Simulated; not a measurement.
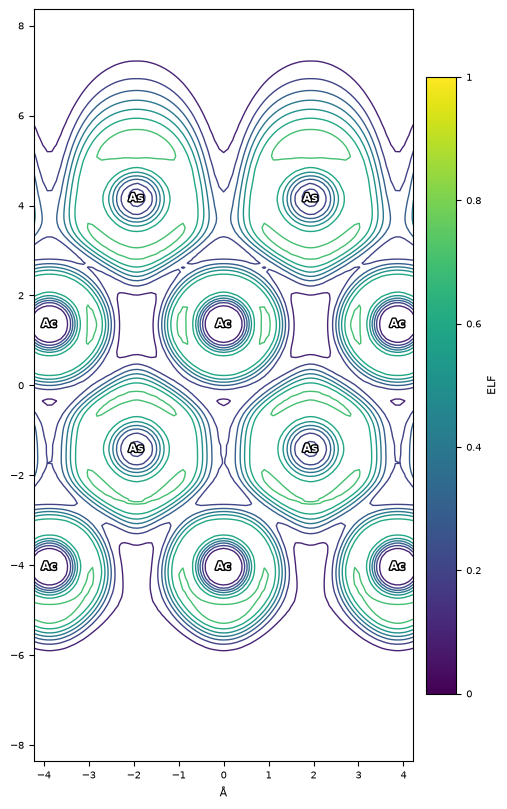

Figure. AcAs (slab). Electron localisation function on the (010) plane of the calculation cell, a cut from vacuum to vacuum.

Built by placing these elements on a known structure type.

Method: DFT PBE, scalar-relativistic, plane waves, PAW.

Core electrons are frozen (PAW), and the valence fields are smoothed inside the atomic spheres.

Question: What do the fields say about this system?

Answer:
- Atoms in the plane: Ac and As.
- Ac–As (3.26 Å): the ELF peaks at about 0.70 in the valence shell of As, 1.1 Å from its nucleus, and drops to about 0.25 between the two atoms.
- Ac–As (3.38 Å): the ELF peaks at about 0.70 in the valence shell of As, 1.1 Å from its nucleus, and drops to about 0.20 between the two atoms.
- The features right at Ac lie inside the PAW spheres, where the map follows smoothed inner orbitals and isn't to be read closely.

The PBE single point behind this (8 atoms in its input) took 5 min of wall time on 2 threads of Intel Xeon 6975P-C (Granite Rapids), with a peak memory of 4 GiB. The host was shared, so the time is rough. The program was a development build.
